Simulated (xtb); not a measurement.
# GFN1-xTB run of doublet [AlH5SO3]+

What is the solvation energy at fixed shape (ALPB, dioxane) of doublet [AlH5SO3]+ at GFN1-xTB? 

The results are computed with xtb 6.7.1.

5 further runs of the same task are left out: 2 that didn't finish, 3 set aside as unsound or not needed.

## (1) The molecule

The species is [AlH5SO3]+ (10 atoms), meant as a doublet with charge +1. As SMILES of the parent species, `[OH][Al-]([OH])([OH])[SH2+]`. The coordinates come from a PBE0-D4/def2-TZVP relaxation. This is one conformer, not always the lowest. That shape belongs to the parent species and isn't relaxed for this state.

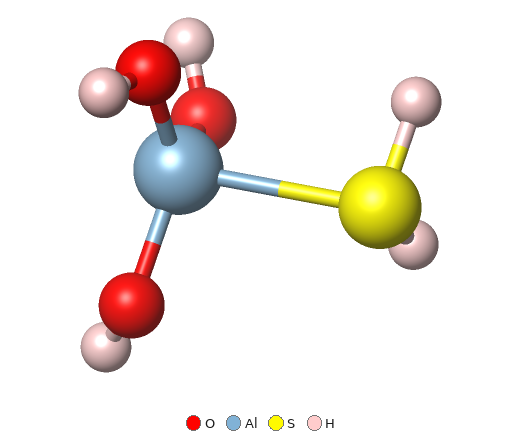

Viewed from a chosen angle; oxygen red, aluminium light blue, sulfur yellow, hydrogen pink.

## (2) A single-point energy at GFN1-xTB

coord reads:

```
$coord
     -3.419648395123     -0.703734008811     -0.928800390254  o
     -0.487927285378     -0.879667511013      0.417629473542  al
     -0.192185146874     -0.765339080473      3.631486693693  o
      1.836813793136     -2.365937108031     -1.271974654486  o
      0.804078466028      3.646037584853     -0.408558788144  s
     -4.904595183854     -0.584870235572      0.090706853982  h
      1.035758888907     -1.777287420211      4.483753175900  h
      1.429577813279     -3.289635237749     -2.768826717802  h
      3.300595649271      3.190424616206     -0.301222344265  h
      0.754567641563      3.433254423220     -2.938335151181  h
$end
```

The run is started by

```console
$ xtb coord --gfn 1 --chrg 1 --uhf 1 --pop | tee coord.out
```

The log of the run:

```text
* xtb version 6.7.1
   ID    Z sym.   atoms
    1    8 o      1, 3, 4
    2   13 al     2
    3   16 s      5
    4    1 h      6-10

           -------------------------------------------------
          |                Calculation Setup                |
           -------------------------------------------------

          program call               : xtb coord --gfn 1 --chrg 1 --uhf 1 --pop
          coordinate file            : coord
          omp threads                :                     1

           -------------------------------------------------
          |                 G F N 1 - x T B                 |
           -------------------------------------------------

      * Hamiltonian:
        H0-scaling (s, p, d)           1.850000    2.250000    2.000000
        zeta-weighting                 0.000000
      * Dispersion:
        s8                             2.400000
        a1                             0.630000
        a2                             5.000000
        s9                             0.000000
      * Repulsion:
        kExp                           1.500000
        rExp                           1.000000
      * Coulomb:
        alpha                          2.000000
        third order                    atomic
        anisotropic                    false
      * Halogen bond correction:
        rad-scale                      1.300000
        damping                        0.440000

          ...................................................
          :                      SETUP                      :
          :.................................................:
          :  # basis functions                  42          :
          :  # atomic orbitals                  40          :
          :  # shells                           22          :
          :  # electrons                        31          :
          :  # halogen bonds                     0          :
          :  max. iterations                   250          :
          :  Hamiltonian                  GFN1-xTB          :
          :  restarted?                      false          :
          :  GBSA solvation                  false          :
          :  PC potential                    false          :
          :  electronic temp.          300.0000000     K    :
          :  accuracy                    1.0000000          :
          :  -> integral cutoff          0.2500000E+02      :
          :  -> integral neglect         0.1000000E-07      :
          :  -> SCF convergence          0.1000000E-05 Eh   :
          :  -> wf. convergence          0.2000000E-04 e    :
          :  Broyden damping             0.4000000          :
          :  net charge                          1          :
          :  unpaired electrons                  1          :
          ...................................................

 iter      E             dE          RMSdq      gap      omega  full diag
   1    -21.4059775 -0.214060E+02  0.617E+00    6.73       0.0  T
   2    -21.4001957  0.578180E-02  0.391E+00    4.71       1.0  T
   3    -21.4216942 -0.214985E-01  0.329E+00    6.72       1.0  T
   4    -21.4997671 -0.780728E-01  0.870E-01    6.70       1.0  T
   5    -21.4846934  0.150736E-01  0.115E+00    6.60       1.0  T
   6    -21.5004508 -0.157573E-01  0.709E-01    6.71       1.0  T
   7    -21.5093032 -0.885239E-02  0.297E-01    6.71       1.0  T
   8    -21.5042464  0.505680E-02  0.563E-01    6.59       1.0  T
   9    -21.5103255 -0.607912E-02  0.146E-01    6.66       1.0  T
  10    -21.5105784 -0.252881E-03  0.935E-02    6.68       1.0  T
  11    -21.5107118 -0.133418E-03  0.451E-02    6.66       1.0  T
  12    -21.5107491 -0.373267E-04  0.132E-02    6.66       2.4  T
  13    -21.5107523 -0.319774E-05  0.450E-03    6.66       7.0  T
  14    -21.5107526 -0.344222E-06  0.150E-03    6.66      21.0  T
  15    -21.5107527 -0.437418E-07  0.256E-04    6.66     123.7  T
  16    -21.5107527 -0.136332E-08  0.596E-05    6.66     530.5  T
  17    -21.5107527 -0.698996E-10  0.126E-05    6.66    2518.0  T

   *** convergence criteria satisfied after 17 iterations ***

         #    Occupation            Energy/Eh            Energy/eV
      -------------------------------------------------------------
         1        2.0000           -1.1634138             -31.6581
       ...           ...                  ...                  ...
        10        2.0000           -0.7304065             -19.8754
        11        2.0000           -0.7176419             -19.5280
        12        2.0000           -0.7035842             -19.1455
        13        2.0000           -0.7014283             -19.0868
        14        1.9824           -0.6876495             -18.7119
        15        1.9501           -0.6866309             -18.6842
        16        1.0675           -0.6813365             -18.5401 (HOMO)
        17                         -0.4366483             -11.8818 (LUMO)
        18                         -0.4145876             -11.2815
        19                         -0.3991955             -10.8627
        20                         -0.3302790              -8.9873
        21                         -0.3296412              -8.9700
       ...                                ...                  ...
        40                          0.8693847              23.6572
      -------------------------------------------------------------
                  HL-Gap            0.2446882 Eh            6.6583 eV
             Fermi-level           -0.6214116 Eh          -16.9095 eV

 SCC (total)                   0 d,  0 h,  0 min,  0.009 sec
 SCC setup                      ...        0 min,  0.000 sec (  0.655%)
 Dispersion                     ...        0 min,  0.000 sec (  0.268%)
 classical contributions        ...        0 min,  0.000 sec (  0.061%)
 integral evaluation            ...        0 min,  0.002 sec ( 19.505%)
 iterations                     ...        0 min,  0.004 sec ( 45.096%)
 molecular gradient             ...        0 min,  0.003 sec ( 33.176%)
 printout                       ...        0 min,  0.000 sec (  1.145%)

         :::::::::::::::::::::::::::::::::::::::::::::::::::::
         ::                     SUMMARY                     ::
         :::::::::::::::::::::::::::::::::::::::::::::::::::::
         :: total energy             -21.408522168457 Eh    ::
         :: gradient norm              0.039310008859 Eh/a0 ::
         :: HOMO-LUMO gap              6.658304296149 eV    ::
         ::.................................................::
         :: SCC energy               -21.510752693118 Eh    ::
         :: -> electrostatic           0.210545044414 Eh    ::
         :: repulsion energy           0.105429811981 Eh    ::
         :: dispersion energy         -0.003199287320 Eh    ::
         :: halogen bond corr.         0.000000000000 Eh    ::
         :: add. restraining           0.000000000000 Eh    ::
         :: total charge               1.000000000000 e     ::
         :::::::::::::::::::::::::::::::::::::::::::::::::::::

           -------------------------------------------------
          |                Property Printout                |
           -------------------------------------------------

    * Orbital Energies and Occupations

         #    Occupation            Energy/Eh            Energy/eV
      -------------------------------------------------------------
         1        2.0000           -1.1634138             -31.6581
       ...           ...                  ...                  ...
         4        2.0000           -0.9250748             -25.1726
         5        2.0000           -0.7995479             -21.7568
         6        2.0000           -0.7872045             -21.4209
         7        2.0000           -0.7820714             -21.2812
         8        2.0000           -0.7741527             -21.0658
         9        2.0000           -0.7718169             -21.0022
        10        2.0000           -0.7304065             -19.8754
        11        2.0000           -0.7176419             -19.5280
        12        2.0000           -0.7035842             -19.1455
        13        2.0000           -0.7014283             -19.0868
        14        1.9824           -0.6876495             -18.7119
        15        1.9501           -0.6866309             -18.6842
        16        1.0675           -0.6813365             -18.5401 (HOMO)
        17                         -0.4366483             -11.8818 (LUMO)
        18                         -0.4145876             -11.2815
        19                         -0.3991955             -10.8627
        20                         -0.3302790              -8.9873
        21                         -0.3296412              -8.9700
        22                         -0.3292171              -8.9585
        23                         -0.3216238              -8.7518
        24                         -0.3204677              -8.7204
        25                         -0.2863076              -7.7908
        26                         -0.2838759              -7.7247
        27                         -0.2355308              -6.4091
       ...                                ...                  ...
        40                          0.8693847              23.6572
      -------------------------------------------------------------
                  HL-Gap            0.2446882 Eh            6.6583 eV
             Fermi-level           -0.6214116 Eh          -16.9095 eV

  Mulliken/CM5 charges         n(s)   n(p)   n(d)
     1     -0.52600 -0.70886   1.681  4.845  0.000
     2      0.74938  0.73705   0.639  1.060  0.551
     3     -0.51665 -0.69924   1.682  4.835  0.000
     4     -0.54170 -0.72519   1.682  4.859  0.000
     5      0.08337 -0.03604   1.924  4.001 -0.008
     6      0.40997  0.59128   0.590  0.000  0.000
     7      0.40887  0.59030   0.591  0.000  0.000
     8      0.40618  0.58761   0.594  0.000  0.000
     9      0.26398  0.33225   0.736  0.000  0.000
    10      0.26260  0.33085   0.737  0.000  0.000

Wiberg/Mayer (AO) data.
largest (>0.10) Wiberg bond orders for each atom

 ---------------------------------------------------------------------------
     #   Z sym  total        # sym  WBO       # sym  WBO       # sym  WBO
 ---------------------------------------------------------------------------
     1   8      2.158 --     2      1.058     6      0.802     5      0.102
     2  13      3.638 --     1      1.058     3      1.055     4      1.051
                             5      0.376
     3   8      2.163 --     2      1.055     7      0.802     5      0.112
     4   8      2.152 --     2      1.051     8      0.805     5      0.103
     5  16      2.523 --    10      0.914     9      0.913     2      0.376
                             3      0.112     4      0.103     1      0.102
     6   1      0.832 --     1      0.802
     7   1      0.834 --     3      0.802
     8   1      0.836 --     4      0.805
     9   1      0.933 --     5      0.913
    10   1      0.933 --     5      0.914
 ---------------------------------------------------------------------------

Topologies differ in total number of bonds
Writing topology from bond orders to xtbtopo.mol

 dipole moment from electron density (au)
     X       Y       Z
   0.6754   0.9385  -0.5576  total (Debye):    3.263

           -------------------------------------------------
          | TOTAL ENERGY              -21.408522168457 Eh   |
          | GRADIENT NORM               0.039310008859 Eh/α |
          | HOMO-LUMO GAP               6.658304296149 eV   |
           -------------------------------------------------

------------------------------------------------------------------------
------------------------------------------------------------------------
 total:
 * wall-time:     0 d,  0 h,  0 min,  0.013 sec
 *  cpu-time:     0 d,  0 h,  0 min,  0.013 sec
 * ratio c/w:     1.000 speedup
 SCF:
 * wall-time:     0 d,  0 h,  0 min,  0.009 sec
 *  cpu-time:     0 d,  0 h,  0 min,  0.009 sec
 * ratio c/w:     1.000 speedup
```

Standard error:

```text
normal termination of xtb
```

Wall time 0.021 s (1 thread of Arm Neoverse V2, shared host).

(Continued in part 2 of 2.)
